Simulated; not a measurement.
# Run report: Si₂H₇F, molecular dynamics (part 1 of 4)

The run: molecular dynamics of Si₂H₇F. Method and program: RKS PBE0/def2-SVP.

It belongs to a series of runs on one base structure; here: dynamics from the highest image of the converged band.

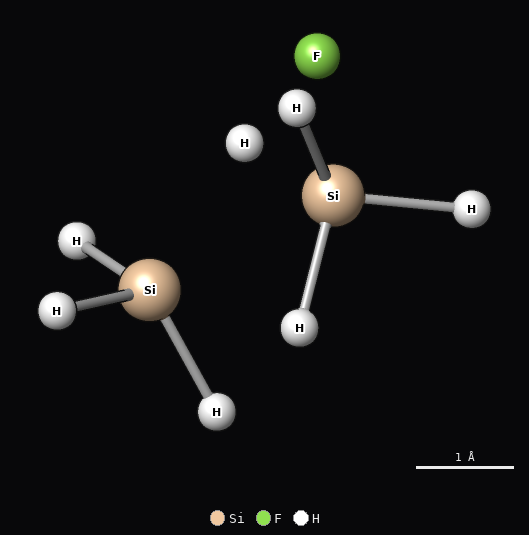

The input geometry (ball-and-stick view, seen at a tilt).

**The input**
```yaml
crystal:
  periodic: [false, false, false]
  atoms:
    - { symbol: Si, position_ang: [-0.144434, -0.069907, -0.026811] }
    - { symbol: F, position_ang: [0.268011, -0.702777, 1.756826] }
    - { symbol: H, position_ang: [0.911403, 0.968989, 0.100588] }
    - { symbol: H, position_ang: [-1.069636, 0.521568, -1.070834] }
    - { symbol: H, position_ang: [0.224043, -1.387045, -0.607798] }
    - { symbol: Si, position_ang: [-2.499155, 0.18234, 1.043325] }
    - { symbol: H, position_ang: [-3.212489, -0.641652, 0.025802] }
    - { symbol: H, position_ang: [-3.060367, -0.126405, 2.400472] }
    - { symbol: H, position_ang: [-2.659595, 1.639794, 0.773098] }
    - { symbol: H, position_ang: [-0.870281, -0.384904, 1.606232] }
basis:
  gaussian: { orbitals: def2-SVP }
hamiltonian:
  xc: pbe0
md:
  timestep: 0.5
  n_steps: 200
  ensemble: nve
  temperature: 100.0
  initial_velocities: maxwell_boltzmann
  seed: 7798
```

Run as:
```bash
dft run input.yaml --threads 2 --pin off --max-ram 3072MiB --backend cpu --events-out ev --progress --plain --runs-dir out
```

**Output**
```
Engine: dft, aarch64-unknown-linux-gnu
Functional definition: PBE0
  parameter a = 0.25
  parameter kappa = 0.804
  parameter beta = 0.06672455060314922
  exchange = (1 - a)*pbe_x(kappa = kappa, mu = beta*pi^2/3) + a*exact_x
  correlation = pbe_c(beta = beta)
876 factors; integrals over basis functions are off by at most 4.2e-4 eV
mean field evaluation 1: about -18566.3256 eV, gradient 2.6e1 eV
mean field evaluation 2: about -18564.6063 eV, gradient 4.3e1 eV
mean field evaluation 4: about -18567.4222 eV, gradient 8.4e-1 eV
mean field evaluation 8: about -18567.4260 eV, gradient 5.9e-3 eV
mean field -18567.42598339 eV, -682.3403194363 hartree, gradient 6.0e-5 eV, S^2 0.000000; 0 other end points of the search recorded, 0 dependent functions left out
the calculation of the forces begins
reference -18567.42600908 eV, -682.3403203802 hartree; 22, 22 occupied and 63, 63 virtual orbitals, 876 factors
md step     0: t =     0.00 fs  T =   100.0 K  F+E_penalty+E_count = -18567.42598339 eV  E_kin = 0.103408 eV  conserved = -18567.32257539 eV  (22 SCF iters)
these checks for a lower state are left out or cut short: starts, cluster_reference, orbital_swaps, neighbouring_geometries, increment
876 factors; integrals over basis functions are off by at most 4.2e-4 eV
mean field evaluation 16: about -18567.4241 eV, gradient 2.1e-2 eV
mean field -18567.42408114 eV, -682.3402495297 hartree, gradient 2.0e-5 eV, S^2 0.000000; 0 other end points of the search recorded, 0 dependent functions left out
the calculation of the forces begins
reference -18567.42410683 eV, -682.3402504740 hartree; 22, 22 occupied and 63, 63 virtual orbitals, 876 factors
md step     1: t =     0.50 fs  T =    98.2 K  F+E_penalty+E_count = -18567.42408114 eV  E_kin = 0.101518 eV  conserved = -18567.32256301 eV  (23 SCF iters)
[... from here on the SCF iterations and repeated set-up lines of each step are left out, up to the last step ...]
md step     2: t =     1.00 fs  T =    92.8 K  F+E_penalty+E_count = -18567.41850516 eV  E_kin = 0.095986 eV  conserved = -18567.32251913 eV  (24 SCF iters)
md step     3: t =     1.50 fs  T =    84.6 K  F+E_penalty+E_count = -18567.40997227 eV  E_kin = 0.087523 eV  conserved = -18567.32244946 eV  (24 SCF iters)
md step     4: t =     2.00 fs  T =    74.7 K  F+E_penalty+E_count = -18567.39959879 eV  E_kin = 0.077233 eV  conserved = -18567.32236545 eV  (24 SCF iters)
md step     5: t =     2.50 fs  T =    64.3 K  F+E_penalty+E_count = -18567.38872499 eV  E_kin = 0.066444 eV  conserved = -18567.32228107 eV  (24 SCF iters)
md step     6: t =     3.00 fs  T =    54.6 K  F+E_penalty+E_count = -18567.37869820 eV  E_kin = 0.056489 eV  conserved = -18567.32220906 eV  (24 SCF iters)
md step     7: t =     3.50 fs  T =    46.9 K  F+E_penalty+E_count = -18567.37065786 eV  E_kin = 0.048496 eV  conserved = -18567.32216195 eV  (22 SCF iters)
md step     8: t =     4.00 fs  T =    41.8 K  F+E_penalty+E_count = -18567.36535284 eV  E_kin = 0.043207 eV  conserved = -18567.32214589 eV  (22 SCF iters)
md step     9: t =     4.50 fs  T =    39.5 K  F+E_penalty+E_count = -18567.36304070 eV  E_kin = 0.040879 eV  conserved = -18567.32216133 eV  (22 SCF iters)
md step    10: t =     5.00 fs  T =    39.9 K  F+E_penalty+E_count = -18567.36347986 eV  E_kin = 0.041277 eV  conserved = -18567.32220286 eV  (22 SCF iters)
md step    11: t =     5.50 fs  T =    42.3 K  F+E_penalty+E_count = -18567.36601369 eV  E_kin = 0.043753 eV  conserved = -18567.32226079 eV  (22 SCF iters)
md step    12: t =     6.00 fs  T =    45.8 K  F+E_penalty+E_count = -18567.36972220 eV  E_kin = 0.047399 eV  conserved = -18567.32232298 eV  (22 SCF iters)
md step    13: t =     6.50 fs  T =    49.5 K  F+E_penalty+E_count = -18567.37360898 eV  E_kin = 0.051230 eV  conserved = -18567.32237886 eV  (22 SCF iters)
md step    14: t =     7.00 fs  T =    52.6 K  F+E_penalty+E_count = -18567.37678055 eV  E_kin = 0.054362 eV  conserved = -18567.32241814 eV  (22 SCF iters)
md step    15: t =     7.50 fs  T =    54.3 K  F+E_penalty+E_count = -18567.37860066 eV  E_kin = 0.056165 eV  conserved = -18567.32243542 eV  (24 SCF iters)
md step    16: t =     8.00 fs  T =    54.5 K  F+E_penalty+E_count = -18567.37878756 eV  E_kin = 0.056360 eV  conserved = -18567.32242784 eV  (24 SCF iters)
md step    17: t =     8.50 fs  T =    53.2 K  F+E_penalty+E_count = -18567.37745569 eV  E_kin = 0.055058 eV  conserved = -18567.32239731 eV  (24 SCF iters)
md step    18: t =     9.00 fs  T =    51.0 K  F+E_penalty+E_count = -18567.37509017 eV  E_kin = 0.052742 eV  conserved = -18567.32234798 eV  (24 SCF iters)
md step    19: t =     9.50 fs  T =    48.5 K  F+E_penalty+E_count = -18567.37246758 eV  E_kin = 0.050179 eV  conserved = -18567.32228849 eV  (22 SCF iters)
md step    20: t =    10.00 fs  T =    46.7 K  F+E_penalty+E_count = -18567.37052466 eV  E_kin = 0.048296 eV  conserved = -18567.32222877 eV  (24 SCF iters)
md step    21: t =    10.50 fs  T =    46.4 K  F+E_penalty+E_count = -18567.37020225 eV  E_kin = 0.048024 eV  conserved = -18567.32217857 eV  (24 SCF iters)
md step    22: t =    11.00 fs  T =    48.5 K  F+E_penalty+E_count = -18567.37228930 eV  E_kin = 0.050143 eV  conserved = -18567.32214608 eV  (24 SCF iters)
md step    23: t =    11.50 fs  T =    53.3 K  F+E_penalty+E_count = -18567.37729614 eV  E_kin = 0.055160 eV  conserved = -18567.32213571 eV  (24 SCF iters)
md step    24: t =    12.00 fs  T =    61.2 K  F+E_penalty+E_count = -18567.38538450 eV  E_kin = 0.063237 eV  conserved = -18567.32214726 eV  (24 SCF iters)
md step    25: t =    12.50 fs  T =    71.7 K  F+E_penalty+E_count = -18567.39636855 eV  E_kin = 0.074192 eV  conserved = -18567.32217683 eV  (24 SCF iters)
md step    26: t =    13.00 fs  T =    84.7 K  F+E_penalty+E_count = -18567.40978193 eV  E_kin = 0.087565 eV  conserved = -18567.32221706 eV  (24 SCF iters)
md step    27: t =    13.50 fs  T =    99.3 K  F+E_penalty+E_count = -18567.42499386 eV  E_kin = 0.102734 eV  conserved = -18567.32225977 eV  (24 SCF iters)
md step    28: t =    14.00 fs  T =   115.1 K  F+E_penalty+E_count = -18567.44133862 eV  E_kin = 0.119040 eV  conserved = -18567.32229840 eV  (23 SCF iters)
md step    29: t =    14.50 fs  T =   131.4 K  F+E_penalty+E_count = -18567.45822088 eV  E_kin = 0.135889 eV  conserved = -18567.32233206 eV  (23 SCF iters)
md step    30: t =    15.00 fs  T =   147.8 K  F+E_penalty+E_count = -18567.47515313 eV  E_kin = 0.152789 eV  conserved = -18567.32236456 eV  (22 SCF iters)
md step    31: t =    15.50 fs  T =   163.7 K  F+E_penalty+E_count = -18567.49170931 eV  E_kin = 0.169303 eV  conserved = -18567.32240676 eV  (24 SCF iters)
md step    32: t =    16.00 fs  T =   178.8 K  F+E_penalty+E_count = -18567.50738792 eV  E_kin = 0.184917 eV  conserved = -18567.32247093 eV  (23 SCF iters)
md step    33: t =    16.50 fs  T =   192.3 K  F+E_penalty+E_count = -18567.52144839 eV  E_kin = 0.198883 eV  conserved = -18567.32256501 eV  (24 SCF iters)
md step    34: t =    17.00 fs  T =   203.2 K  F+E_penalty+E_count = -18567.53284279 eV  E_kin = 0.210169 eV  conserved = -18567.32267423 eV  (23 SCF iters)
md step    35: t =    17.50 fs  T =   210.5 K  F+E_penalty+E_count = -18567.54046906 eV  E_kin = 0.217720 eV  conserved = -18567.32274919 eV  (24 SCF iters)
md step    36: t =    18.00 fs  T =   213.9 K  F+E_penalty+E_count = -18567.54392678 eV  E_kin = 0.221220 eV  conserved = -18567.32270666 eV  (24 SCF iters)
md step    37: t =    18.50 fs  T =   214.9 K  F+E_penalty+E_count = -18567.54468293 eV  E_kin = 0.222205 eV  conserved = -18567.32247843 eV  (24 SCF iters)
md step    38: t =    19.00 fs  T =   217.4 K  F+E_penalty+E_count = -18567.54689803 eV  E_kin = 0.224795 eV  conserved = -18567.32210273 eV  (23 SCF iters)
md step    39: t =    19.50 fs  T =   227.1 K  F+E_penalty+E_count = -18567.55663449 eV  E_kin = 0.234856 eV  conserved = -18567.32177822 eV  (23 SCF iters)
md step    40: t =    20.00 fs  T =   248.6 K  F+E_penalty+E_count = -18567.57883048 eV  E_kin = 0.257070 eV  conserved = -18567.32176091 eV  (23 SCF iters)
md step    41: t =    20.50 fs  T =   281.9 K  F+E_penalty+E_count = -18567.61363359 eV  E_kin = 0.291497 eV  conserved = -18567.32213705 eV  (22 SCF iters)
md step    42: t =    21.00 fs  T =   321.6 K  F+E_penalty+E_count = -18567.65526448 eV  E_kin = 0.332548 eV  conserved = -18567.32271634 eV  (23 SCF iters)
md step    43: t =    21.50 fs  T =   359.4 K  F+E_penalty+E_count = -18567.69483890 eV  E_kin = 0.371650 eV  conserved = -18567.32318880 eV  (23 SCF iters)
md step    44: t =    22.00 fs  T =   388.4 K  F+E_penalty+E_count = -18567.72498120 eV  E_kin = 0.401627 eV  conserved = -18567.32335372 eV  (23 SCF iters)
md step    45: t =    22.50 fs  T =   405.9 K  F+E_penalty+E_count = -18567.74292955 eV  E_kin = 0.419727 eV  conserved = -18567.32320277 eV  (23 SCF iters)
md step    46: t =    23.00 fs  T =   413.9 K  F+E_penalty+E_count = -18567.75082824 eV  E_kin = 0.427980 eV  conserved = -18567.32284790 eV  (23 SCF iters)
md step    47: t =    23.50 fs  T =   417.5 K  F+E_penalty+E_count = -18567.75412046 eV  E_kin = 0.431696 eV  conserved = -18567.32242435 eV  (23 SCF iters)
md step    48: t =    24.00 fs  T =   423.0 K  F+E_penalty+E_count = -18567.75945579 eV  E_kin = 0.437414 eV  conserved = -18567.32204179 eV  (23 SCF iters)
md step    49: t =    24.50 fs  T =   436.3 K  F+E_penalty+E_count = -18567.77290606 eV  E_kin = 0.451126 eV  conserved = -18567.32178041 eV  (23 SCF iters)
md step    50: t =    25.00 fs  T =   461.2 K  F+E_penalty+E_count = -18567.79862558 eV  E_kin = 0.476922 eV  conserved = -18567.32170312 eV  (23 SCF iters)
md step    51: t =    25.50 fs  T =   499.0 K  F+E_penalty+E_count = -18567.83783122 eV  E_kin = 0.515972 eV  conserved = -18567.32185878 eV  (23 SCF iters)
md step    52: t =    26.00 fs  T =   547.2 K  F+E_penalty+E_count = -18567.88808284 eV  E_kin = 0.565819 eV  conserved = -18567.32226340 eV  (23 SCF iters)
md step    53: t =    26.50 fs  T =   599.9 K  F+E_penalty+E_count = -18567.94317381 eV  E_kin = 0.620322 eV  conserved = -18567.32285217 eV  (23 SCF iters)
md step    54: t =    27.00 fs  T =   648.8 K  F+E_penalty+E_count = -18567.99434552 eV  E_kin = 0.670926 eV  conserved = -18567.32341910 eV  (23 SCF iters)
md step    55: t =    27.50 fs  T =   686.6 K  F+E_penalty+E_count = -18568.03361322 eV  E_kin = 0.709992 eV  conserved = -18567.32362138 eV  (22 SCF iters)
md step    56: t =    28.00 fs  T =   711.5 K  F+E_penalty+E_count = -18568.05887974 eV  E_kin = 0.735704 eV  conserved = -18567.32317547 eV  (22 SCF iters)
md step    57: t =    28.50 fs  T =   730.6 K  F+E_penalty+E_count = -18568.07769882 eV  E_kin = 0.755459 eV  conserved = -18567.32223979 eV  (22 SCF iters)
md step    58: t =    29.00 fs  T =   757.0 K  F+E_penalty+E_count = -18568.10434875 eV  E_kin = 0.782803 eV  conserved = -18567.32154589 eV  (23 SCF iters)
md step    59: t =    29.50 fs  T =   800.0 K  F+E_penalty+E_count = -18568.14904400 eV  E_kin = 0.827262 eV  conserved = -18567.32178232 eV  (21 SCF iters)
md step    60: t =    30.00 fs  T =   856.3 K  F+E_penalty+E_count = -18568.20826340 eV  E_kin = 0.885472 eV  conserved = -18567.32279127 eV  (23 SCF iters)
md step    61: t =    30.50 fs  T =   912.2 K  F+E_penalty+E_count = -18568.26703037 eV  E_kin = 0.943284 eV  conserved = -18567.32374616 eV  (22 SCF iters)
md step    62: t =    31.00 fs  T =   954.2 K  F+E_penalty+E_count = -18568.31075386 eV  E_kin = 0.986717 eV  conserved = -18567.32403734 eV  (23 SCF iters)
md step    63: t =    31.50 fs  T =   977.5 K  F+E_penalty+E_count = -18568.33448395 eV  E_kin = 1.010819 eV  conserved = -18567.32366534 eV  (23 SCF iters)
md step    64: t =    32.00 fs  T =   986.9 K  F+E_penalty+E_count = -18568.34348330 eV  E_kin = 1.020512 eV  conserved = -18567.32297159 eV  (23 SCF iters)
md step    65: t =    32.50 fs  T =   992.2 K  F+E_penalty+E_count = -18568.34835044 eV  E_kin = 1.026053 eV  conserved = -18567.32229744 eV  (23 SCF iters)
md step    66: t =    33.00 fs  T =  1003.7 K  F+E_penalty+E_count = -18568.35971086 eV  E_kin = 1.037859 eV  conserved = -18567.32185151 eV  (23 SCF iters)
md step    67: t =    33.50 fs  T =  1028.0 K  F+E_penalty+E_count = -18568.38472683 eV  E_kin = 1.062997 eV  conserved = -18567.32172999 eV  (23 SCF iters)
md step    68: t =    34.00 fs  T =  1067.1 K  F+E_penalty+E_count = -18568.42539121 eV  E_kin = 1.103430 eV  conserved = -18567.32196085 eV  (23 SCF iters)
md step    69: t =    34.50 fs  T =  1117.4 K  F+E_penalty+E_count = -18568.47803198 eV  E_kin = 1.155515 eV  conserved = -18567.32251652 eV  (22 SCF iters)
md step    70: t =    35.00 fs  T =  1170.7 K  F+E_penalty+E_count = -18568.53387238 eV  E_kin = 1.210595 eV  conserved = -18567.32327763 eV  (23 SCF iters)
md step    71: t =    35.50 fs  T =  1215.8 K  F+E_penalty+E_count = -18568.58116139 eV  E_kin = 1.257189 eV  conserved = -18567.32397230 eV  (23 SCF iters)
md step    72: t =    36.00 fs  T =  1243.1 K  F+E_penalty+E_count = -18568.60962753 eV  E_kin = 1.285444 eV  conserved = -18567.32418361 eV  (23 SCF iters)
md step    73: t =    36.50 fs  T =  1250.6 K  F+E_penalty+E_count = -18568.61679100 eV  E_kin = 1.293203 eV  conserved = -18567.32358831 eV  (23 SCF iters)
md step    74: t =    37.00 fs  T =  1247.4 K  F+E_penalty+E_count = -18568.61229754 eV  E_kin = 1.289884 eV  conserved = -18567.32241404 eV  (23 SCF iters)
md step    75: t =    37.50 fs  T =  1249.7 K  F+E_penalty+E_count = -18568.61386612 eV  E_kin = 1.292296 eV  conserved = -18567.32156993 eV  (22 SCF iters)
md step    76: t =    38.00 fs  T =  1268.8 K  F+E_penalty+E_count = -18568.63389720 eV  E_kin = 1.312055 eV  conserved = -18567.32184223 eV  (22 SCF iters)
md step    77: t =    38.50 fs  T =  1301.1 K  F+E_penalty+E_count = -18568.66837760 eV  E_kin = 1.345421 eV  conserved = -18567.32295667 eV  (23 SCF iters)
md step    78: t =    39.00 fs  T =  1331.4 K  F+E_penalty+E_count = -18568.70073767 eV  E_kin = 1.376820 eV  conserved = -18567.32391761 eV  (24 SCF iters)
md step    79: t =    39.50 fs  T =  1346.2 K  F+E_penalty+E_count = -18568.71612208 eV  E_kin = 1.392031 eV  conserved = -18567.32409127 eV  (23 SCF iters)
md step    80: t =    40.00 fs  T =  1341.8 K  F+E_penalty+E_count = -18568.71114170 eV  E_kin = 1.387575 eV  conserved = -18567.32356677 eV  (23 SCF iters)
md step    81: t =    40.50 fs  T =  1325.3 K  F+E_penalty+E_count = -18568.69323236 eV  E_kin = 1.370461 eV  conserved = -18567.32277143 eV  (22 SCF iters)
md step    82: t =    41.00 fs  T =  1307.8 K  F+E_penalty+E_count = -18568.67447305 eV  E_kin = 1.352392 eV  conserved = -18567.32208117 eV  (23 SCF iters)
md step    83: t =    41.50 fs  T =  1299.7 K  F+E_penalty+E_count = -18568.66564964 eV  E_kin = 1.343943 eV  conserved = -18567.32170672 eV  (23 SCF iters)
md step    84: t =    42.00 fs  T =  1306.4 K  F+E_penalty+E_count = -18568.67267806 eV  E_kin = 1.350945 eV  conserved = -18567.32173256 eV  (23 SCF iters)
md step    85: t =    42.50 fs  T =  1327.7 K  F+E_penalty+E_count = -18568.69510208 eV  E_kin = 1.372941 eV  conserved = -18567.32216062 eV  (23 SCF iters)
md step    86: t =    43.00 fs  T =  1356.9 K  F+E_penalty+E_count = -18568.72608031 eV  E_kin = 1.403174 eV  conserved = -18567.32290643 eV  (22 SCF iters)
md step    87: t =    43.50 fs  T =  1383.1 K  F+E_penalty+E_count = -18568.75394367 eV  E_kin = 1.430202 eV  conserved = -18567.32374167 eV  (23 SCF iters)
md step    88: t =    44.00 fs  T =  1394.3 K  F+E_penalty+E_count = -18568.76608456 eV  E_kin = 1.441835 eV  conserved = -18567.32424978 eV  (22 SCF iters)
md step    89: t =    44.50 fs  T =  1384.4 K  F+E_penalty+E_count = -18568.75550843 eV  E_kin = 1.431543 eV  conserved = -18567.32396500 eV  (22 SCF iters)
md step    90: t =    45.00 fs  T =  1358.4 K  F+E_penalty+E_count = -18568.72751538 eV  E_kin = 1.404688 eV  conserved = -18567.32282742 eV  (23 SCF iters)
md step    91: t =    45.50 fs  T =  1332.7 K  F+E_penalty+E_count = -18568.69975876 eV  E_kin = 1.378156 eV  conserved = -18567.32160237 eV  (23 SCF iters)
md step    92: t =    46.00 fs  T =  1324.0 K  F+E_penalty+E_count = -18568.69051796 eV  E_kin = 1.369131 eV  conserved = -18567.32138696 eV  (23 SCF iters)
md step    93: t =    46.50 fs  T =  1335.2 K  F+E_penalty+E_count = -18568.70301640 eV  E_kin = 1.380654 eV  conserved = -18567.32236206 eV  (23 SCF iters)
md step    94: t =    47.00 fs  T =  1353.2 K  F+E_penalty+E_count = -18568.72286701 eV  E_kin = 1.399299 eV  conserved = -18567.32356771 eV  (23 SCF iters)
md step    95: t =    47.50 fs  T =  1361.2 K  F+E_penalty+E_count = -18568.73166610 eV  E_kin = 1.407605 eV  conserved = -18567.32406136 eV  (23 SCF iters)
md step    96: t =    48.00 fs  T =  1351.3 K  F+E_penalty+E_count = -18568.72105624 eV  E_kin = 1.397346 eV  conserved = -18567.32371039 eV  (23 SCF iters)
md step    97: t =    48.50 fs  T =  1327.3 K  F+E_penalty+E_count = -18568.69551788 eV  E_kin = 1.372585 eV  conserved = -18567.32293284 eV  (23 SCF iters)
md step    98: t =    49.00 fs  T =  1300.1 K  F+E_penalty+E_count = -18568.66660281 eV  E_kin = 1.344421 eV  conserved = -18567.32218166 eV  (23 SCF iters)
md step    99: t =    49.50 fs  T =  1280.6 K  F+E_penalty+E_count = -18568.64594591 eV  E_kin = 1.324217 eV  conserved = -18567.32172914 eV  (23 SCF iters)
md step   100: t =    50.00 fs  T =  1275.6 K  F+E_penalty+E_count = -18568.64072363 eV  E_kin = 1.319032 eV  conserved = -18567.32169122 eV  (23 SCF iters)
md step   101: t =    50.50 fs  T =  1285.8 K  F+E_penalty+E_count = -18568.65164737 eV  E_kin = 1.329584 eV  conserved = -18567.32206374 eV  (23 SCF iters)
md step   102: t =    51.00 fs  T =  1305.5 K  F+E_penalty+E_count = -18568.67279057 eV  E_kin = 1.350009 eV  conserved = -18567.32278156 eV  (23 SCF iters)
md step   103: t =    51.50 fs  T =  1324.1 K  F+E_penalty+E_count = -18568.69288797 eV  E_kin = 1.369245 eV  conserved = -18567.32364270 eV  (23 SCF iters)
md step   104: t =    52.00 fs  T =  1329.3 K  F+E_penalty+E_count = -18568.69884515 eV  E_kin = 1.374588 eV  conserved = -18567.32425692 eV  (23 SCF iters)
md step   105: t =    52.50 fs  T =  1313.1 K  F+E_penalty+E_count = -18568.68200698 eV  E_kin = 1.357878 eV  conserved = -18567.32412888 eV  (23 SCF iters)
md step   106: t =    53.00 fs  T =  1278.8 K  F+E_penalty+E_count = -18568.64542136 eV  E_kin = 1.322352 eV  conserved = -18567.32306981 eV  (23 SCF iters)
md step   107: t =    53.50 fs  T =  1241.8 K  F+E_penalty+E_count = -18568.60581656 eV  E_kin = 1.284106 eV  conserved = -18567.32171032 eV  (22 SCF iters)
```

Cost: a run of the PBE0/def2-SVP dynamics calculation behind this (10 atoms in its input) took 5.3 min of wall time on 2 threads of Arm Neoverse V1, with a peak memory of 0.16 GiB. The host was shared, and the program was a development build.
